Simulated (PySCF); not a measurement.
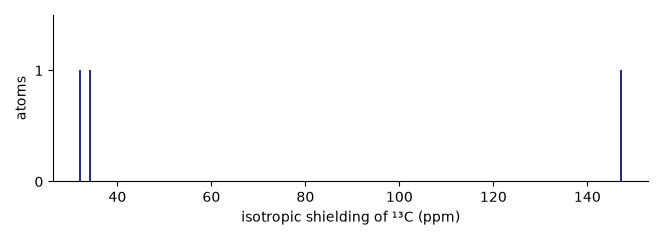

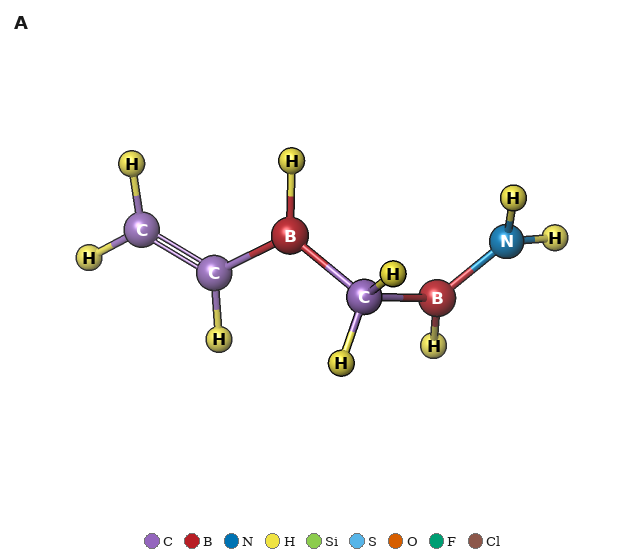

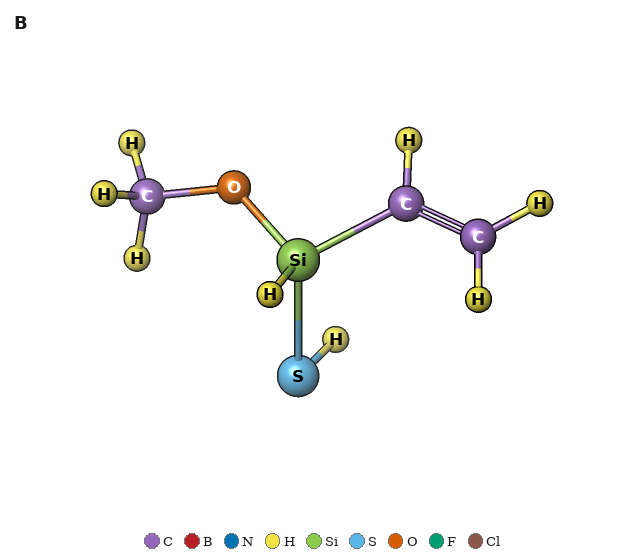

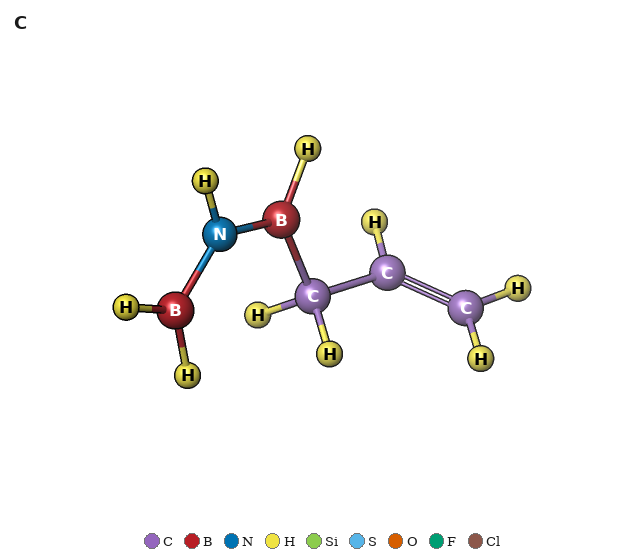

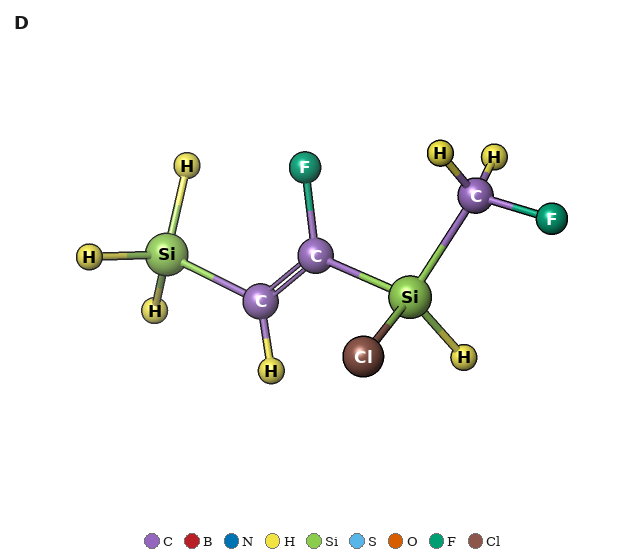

The sticks are computed shieldings of one of the molecules, for one fixed geometry (GFN2-xTB) with near-equal lines merged to their mean. Low shielding means a high chemical shift. Method: GIAO PBE0/pcSseg-1 NMR shielding, non-relativistic, gas phase (PySCF 2.14.0).

**Match the spectrum to a structure.**

A, `C=CBCBN`. Its 3 C atoms give lines at 32.1, 34.3, 147.1 ppm.

The geometry is semi-empirical. Around B, Si such bond lengths and angles can be off by a tenth of an ångström or more and by several degrees, and values that hang on the shape move with them.

Time and hardware: 4 timed runs behind this (PBE0/pcSseg-1 NMR shielding; inputs of 14 to 15 atoms) needed 44 to 85 s of wall time each, on one thread of Intel Xeon at 2.5 GHz. The hosts were shared, so the times are rough.
